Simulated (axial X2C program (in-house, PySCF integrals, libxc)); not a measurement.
Relativistic diatomic calculation for AcLi

- system: AcLi, single determinant with Ω = 1 (not the lowest found). The distance is the PBE0 minimum at charge 0.
- method: expectation values, HF and Kohn-Sham, two-component X2C with atomic mean-field Coulomb and Gaunt terms, Ac dyall-cv3z, Li dyall-cv3z (cores contracted) (axial X2C program (in-house, PySCF integrals, libxc))

**Input file**
```
{"zs": [89, 3], "q": 0, "bas": ["dyall-cv3z", "dyall-cv3z"], "r0": 3.19, "levels": ["PBE0", "HF", "LDA", "TPSSh", "B3LYP"], "nst": 2}
```

The line is the task of a batch: nuclear charges, charge, bases, the levels to run, a first guess of the distance and further settings. This report covers the levels named above. The log is that of the reference distance, started from orbitals converged before.

Launched within a batch (the task file carries these settings):
```bash
python <driver script> task.json out
```

**Output**
```
two-component X2C + atomic mean field  PBE0
basis functions 243  fitting functions 1127  grid points 5089
iter        total energy     max residual
   1     -25739.710829550     9.46e-05
   2     -25739.710829551     3.43e-06
converged
one-electron -35034.50902066  Coulomb 9740.25579762  exact exchange -112.94269033  xc functional -345.88668295  nuclear repulsion 40.47273426  atomic mean-field constant -27.10096749
```

**Expectation values by level of theory**

| quantity | PBE0 | HF | LDA | TPSSh | B3LYP |
| --- | --- | --- | --- | --- | --- |
| effective field for an electron dipole moment (GV/cm) | 46.0 | 159 | 33.9 | 36.8 | 41.9 |
| field gradient at the first nucleus (a.u.) | 0.00773 | −1.21 | 0.362 | 0.162 | 0.0571 |
| field gradient at the second nucleus (a.u.) | −0.00649 | −0.00249 | −0.00712 | −0.00664 | −0.00630 |
| A∥/gI, first nucleus (MHz) | −1730 | −3100 | −1450 | −1820 | −1590 |
| A∥/gI, second nucleus (MHz) | −51.2 | −59.8 | −48.5 | −47.8 | −60.3 |

Each column comes from one determinant with 2 or more unpaired spinors, which can mix states, in a basis with contracted cores. The levels disagree widely: the effective field runs from 33.9 to 159 GV/cm, A∥/gI at the first nucleus runs from −3100 to −1450 MHz and the field gradient at the first nucleus runs from −1.21 to 0.362 a.u. They may not all have settled in the same state, and these values aren't reliable properties of the molecule.

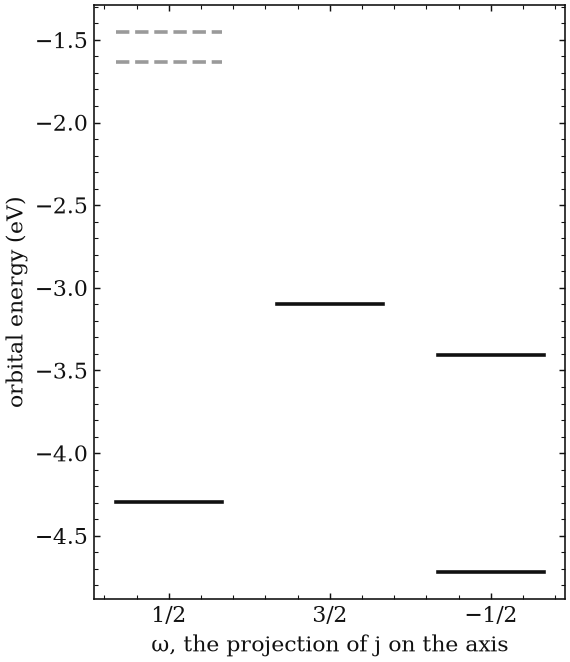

*Orbital energies (PBE0) near the frontier at 3.49 Å, filled (solid) and empty (dashed).*

The highest filled spinor (3/2; 99 % Ac d) lies at −3.10 eV, the lowest empty one (1/2; 49 % Ac p, 20 % Li s) at −1.64 eV.

**Key numbers**

| quantity | value |
| --- | --- |
| outcome | converged; the levels of theory disagree widely |
| hardware | 1 thread of Arm Neoverse V2, 24 GiB of memory available, shared host |
| wall time | 8.2 s |
| peak memory | 0.45 GiB |
